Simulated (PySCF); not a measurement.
**What a change does: NMR shielding calculation on C5H6F2**

System: C5H6F2.
Method of run 1: GIAO B3LYP/pcSseg-1 NMR shielding, non-relativistic, gas phase (PySCF 2.14.0).

The geometry comes from this level: PBE0-D3(BJ)/def2-SVP. Text and figures count atoms from 1; the logs count them from 0 in places.

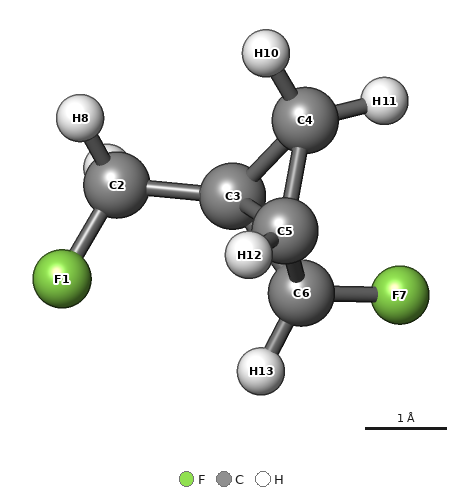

Figure 1. The structure as given in the input (ball-and-stick view, seen at a tilt; atoms are numbered from 1 in the order of the input). Bond lengths as drawn: C–C 1.47 to 1.50 Å, C–F 1.37 Å and C–H 1.09 to 1.10 Å.

## Input file, run 1
```
{"job": {"kind": "nmr", "xc": "B3LYP", "basis": "pcSseg-1", "pop": false}, "charge": 0, "multiplicity": 1}
F      2.032503     1.170226    -0.863303
C      1.524282     0.221302    -0.008662
C      0.152833    -0.165782    -0.427333
C     -1.090306    -0.341054     0.384309
C     -1.059731     0.667208    -0.716177
C     -0.459034    -0.173857    -1.766651
F     -1.114816    -1.273680    -2.240661
H      1.500799     0.635860     1.014512
H      2.204777    -0.647298    -0.015102
H     -1.062039     0.051917     1.407605
H     -1.680003    -1.256516     0.264219
H     -1.197507     1.747530    -0.671495
H      0.093875     0.327578    -2.568597
```

The first line tells a small driver script what to run in PySCF; the rest is the geometry in Å.

Launched with:
```bash
OMP_NUM_THREADS=1 python <driver script> task.json out
```

Hardware: 1 CPU thread, shared host.

## Output (run 1)
```
coarse grid: 11328 points
cycle   1  E = -393.5729773971  dE =  1.163e+00  |g| = 6.516e-01  |ddm| = 3.240e+00
cycle   2  E = -393.5057846096  dE =  6.719e-02  |g| = 9.631e-01  |ddm| = 1.255e+00
cycle   3  E = -393.6415719775  dE = -1.358e-01  |g| = 7.521e-02  |ddm| = 7.747e-01
cycle   4  E = -393.6424536736  dE = -8.817e-04  |g| = 3.961e-02  |ddm| = 9.639e-02
cycle   5  E = -393.6428152062  dE = -3.615e-04  |g| = 6.418e-03  |ddm| = 4.155e-02
cycle   6  E = -393.6428222723  dE = -7.066e-06  |g| = 2.964e-03  |ddm| = 7.017e-03
final grid: 111480 points
cycle   7  E = -393.7054340375  dE = -3.180e-05  |g| = 7.699e-03  |ddm| = 2.452e-02
cycle   8  E = -393.7054156226  dE =  1.841e-05  |g| = 1.263e-02  |ddm| = 1.678e-02
cycle   9  E = -393.7054455147  dE = -2.989e-05  |g| = 5.358e-04  |ddm| = 1.030e-02
cycle  10  E = -393.7054455649  dE = -5.027e-08  |g| = 2.371e-04  |ddm| = 5.901e-04
cycle  11  E = -393.7054455774  dE = -1.251e-08  |g| = 5.689e-05  |ddm| = 2.394e-04
cycle  12  E = -393.7054455780  dE = -5.996e-10  |g| = 2.193e-05  |ddm| = 6.576e-05
converged SCF energy = -393.7054455780

GIAO shielding tensors (ppm)
atom      isotropic    diamagn.    paramagn.     s11        s22        s33       span
  0 F      415.462     472.703     -57.241    388.095    401.180    457.111     69.016
  1 C       96.578     240.658    -144.080     62.169     78.267    149.298     87.129
  2 C      154.774     254.017     -99.244    115.214    157.966    191.140     75.926
  3 C      148.549     251.362    -102.813    129.178    155.943    160.526     31.348
  4 C      161.788     257.043     -95.255    126.835    164.074    194.456     67.621
  5 C       88.262     248.454    -160.192     50.010     71.839    142.937     92.927
  6 F      407.996     471.663     -63.667    373.167    402.818    448.002     74.835
  7 H       27.180      29.221      -2.041     22.245     27.914     31.381      9.137
  8 H       25.934      27.553      -1.619     21.344     26.317     30.142      8.798
  9 H       29.788      31.391      -1.603     25.403     25.969     37.993     12.590
 10 H       29.242      29.097       0.145     22.907     27.514     37.305     14.398
 11 H       29.476      32.194      -2.718     24.553     26.383     37.490     12.937
 12 H       26.123      30.328      -4.205     21.117     27.091     30.160      9.043
```

For run 2 the input was changed thus:
```diff
-"xc": "B3LYP"
+"xc": "B97-D"
```

How does run 2 compare with run 1?

The total energies belong to different methods, so their difference says nothing on which is more stable or more accurate. The HOMO goes from −7.64 to −6.58 eV. The LUMO goes from 1.11 to 0.65 eV. The dipole moment goes from 2.18 to 2.09 D. Of all shieldings, the largest change is that of F1, by −8.4 ppm. The functional changes from B3LYP to B97-D. Exact exchange removes part of the self-interaction error of semilocal functionals, which pushes filled and empty levels apart. The SCF takes 14 iterations against 12.

## Output (run 2)
```
coarse grid: 11328 points
cycle   1  E = -393.3206007601  dE =  9.859e-01  |g| = 7.403e-01  |ddm| = 3.288e+00
cycle   2  E = -393.1525480875  dE =  1.681e-01  |g| = 1.292e+00  |ddm| = 1.766e+00
cycle   3  E = -393.4075111783  dE = -2.550e-01  |g| = 1.288e-01  |ddm| = 1.216e+00
cycle   4  E = -393.4106962599  dE = -3.185e-03  |g| = 5.324e-02  |ddm| = 1.639e-01
cycle   5  E = -393.4113390866  dE = -6.428e-04  |g| = 1.104e-02  |ddm| = 5.955e-02
cycle   6  E = -393.4113599325  dE = -2.085e-05  |g| = 5.435e-03  |ddm| = 1.263e-02
cycle   7  E = -393.4113665977  dE = -6.665e-06  |g| = 1.202e-03  |ddm| = 5.685e-03
final grid: 111480 points
cycle   8  E = -393.4525843750  dE = -5.813e-05  |g| = 2.642e-02  |ddm| = 5.301e-02
cycle   9  E = -393.4522960107  dE =  2.884e-04  |g| = 5.000e-02  |ddm| = 5.566e-02
cycle  10  E = -393.4526863265  dE = -3.903e-04  |g| = 1.987e-03  |ddm| = 3.997e-02
cycle  11  E = -393.4526871156  dE = -7.892e-07  |g| = 7.627e-04  |ddm| = 2.399e-03
cycle  12  E = -393.4526872382  dE = -1.226e-07  |g| = 1.650e-04  |ddm| = 7.618e-04
cycle  13  E = -393.4526872442  dE = -5.939e-09  |g| = 4.959e-05  |ddm| = 1.809e-04
cycle  14  E = -393.4526872447  dE = -5.767e-10  |g| = 1.284e-05  |ddm| = 5.914e-05
converged SCF energy = -393.4526872447

GIAO shielding tensors (ppm)
atom      isotropic    diamagn.    paramagn.     s11        s22        s33       span
  0 F      407.053     472.376     -65.324    380.440    393.763    446.955     66.515
  1 C       96.435     241.634    -145.199     61.505     78.895    148.905     87.400
  2 C      155.026     254.711     -99.686    116.888    157.008    191.181     74.292
  3 C      148.658     251.948    -103.290    130.665    155.540    159.768     29.103
  4 C      161.658     256.893     -95.235    127.845    163.787    193.341     65.496
  5 C       89.108     248.877    -159.769     50.311     72.216    144.797     94.487
  6 F      400.089     471.279     -71.189    362.805    395.480    441.982     79.177
  7 H       27.104      29.436      -2.332     22.191     27.935     31.186      8.996
  8 H       25.863      27.667      -1.804     21.272     26.332     29.984      8.712
  9 H       29.786      31.602      -1.816     25.564     26.073     37.722     12.158
 10 H       29.281      29.201       0.080     23.010     27.703     37.130     14.120
 11 H       29.542      32.342      -2.800     24.702     26.626     37.298     12.596
 12 H       26.047      30.445      -4.399     21.125     27.196     29.818      8.693
```

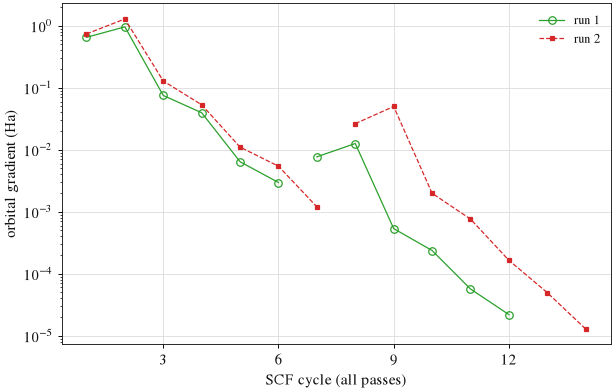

Figure 2. Convergence of the two runs: orbital gradient against the SCF cycle. A break in a curve parts two SCF passes (coarse and final grid). Run 1 takes 12 cycles in all, and run 2 takes 14.

## The two runs side by side

| quantity | run 1 | run 2 |
| --- | --- | --- |
| outcome | converged | converged |
| total energy (hartree) | −393.705446 | −393.452687 |
| HOMO (eV) | −7.64 | −6.58 |
| LUMO (eV) | 1.11 | 0.65 |
| dipole moment (D) | 2.18 | 2.09 |
| shielding of F1 (ppm) | 415.5 | 407.1 |
| shielding of C2 (ppm) | 96.6 | 96.4 |
| shielding of C3 (ppm) | 154.8 | 155.0 |
| shielding of C4 (ppm) | 148.5 | 148.7 |
| shielding of C5 (ppm) | 161.8 | 161.7 |
| shielding of C6 (ppm) | 88.3 | 89.1 |
| shielding of F7 (ppm) | 408.0 | 400.1 |
| SCF iterations | 12 | 14 |
| basis functions | 149 | 149 |
| wall time (shared host) | 11 s | 17 s |

Hardware for the timed runs behind this: one thread of Arm Neoverse V2. The machines were shared with other jobs.
